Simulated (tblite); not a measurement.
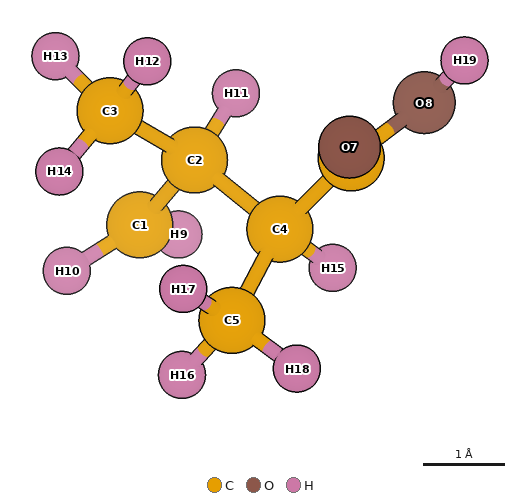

This is the input geometry for a relaxation of C$_{6}$H$_{11}$O$_{2}$ (multiplicity 2). Style: ball-and-stick. Shown at a tilt.

These are results of GFN2-xTB geometry optimisation, gas phase (tblite), not measurements.

```xyz
19

C    -0.9276   -1.0519   -1.7184
C    -0.7039    0.0575   -0.7325
C    -1.7033   -0.0587    0.4243
C     0.7714    0.0824   -0.2597
C     1.1788   -1.1206    0.6236
C     1.0604    1.3679    0.4765
O     1.1904    1.5288    1.6782
O     1.1930    2.4227   -0.3540
H    -0.6676   -0.9028   -2.7580
H    -1.2267   -2.0449   -1.3886
H    -0.9132    0.9942   -1.2464
H    -1.5824    0.7495    1.1491
H    -2.7416    0.0202    0.0462
H    -1.6295   -1.0099    0.9503
H     1.4294    0.0703   -1.1281
H     1.0121   -2.0657    0.1073
H     0.6312   -1.1420    1.5660
H     2.2438   -1.0656    0.8681
H     1.3754    3.1778    0.2417
```

Predict the outcome.

After 66 geometry steps the energy has fallen by 13.2 kJ/mol. The atom that moves furthest after the best rigid fit is H9 (0.31 Å). Largest moves by element: H 0.31 Å, O 0.18 Å, C 0.05 Å. Near-neighbour distances that change, for instance: C1–C2 1.501 → 1.468 Å, C2–C4 1.549 → 1.578 Å, C4–C5 1.547 → 1.523 Å, C3–H13 1.108 → 1.088 Å. Bond angles that change, for instance: C6–O8–H19 104.3° → 110.3°, C5–C4–H15 106.7° → 110.7°, C4–C2–H11 108.3° → 104.4°.

The structure at the end:

```xyz
19

C    -0.8902   -1.0662   -1.6856
C    -0.7021    0.0358   -0.7349
C    -1.6687   -0.0549    0.4427
C     0.8007    0.0827   -0.2566
C     1.1764   -1.1249    0.5915
C     1.0136    1.3656    0.5030
O     1.0188    1.4933    1.6988
O     1.1694    2.4110   -0.3270
H    -0.4128   -1.0411   -2.6463
H    -1.4277   -1.9507   -1.4061
H    -0.8533    0.9930   -1.2561
H    -1.4258    0.6796    1.2060
H    -2.6834    0.1291    0.0970
H    -1.6367   -1.0437    0.8920
H     1.4159    0.1263   -1.1595
H     0.8712   -2.0405    0.0919
H     0.6961   -1.0641    1.5637
H     2.2523   -1.1515    0.7499
H     1.2762    3.2305    0.1812
```

The end point in the same view:

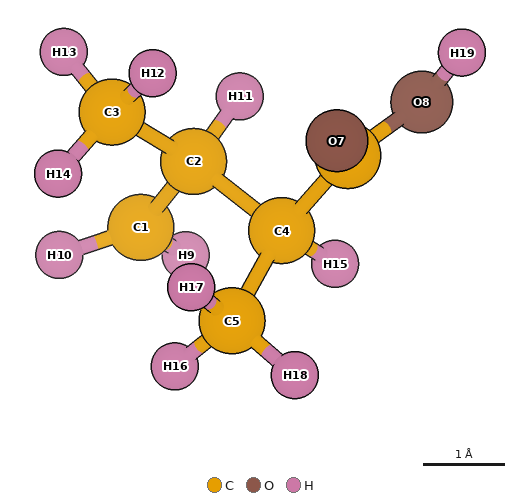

Time and hardware: the GFN2-xTB geometry optimisation behind this (19 atoms in its input) took 0.6 s of wall time on one thread of Arm Neoverse N1, with a peak memory of 0.18 GiB. The host was shared, so the time is rough.
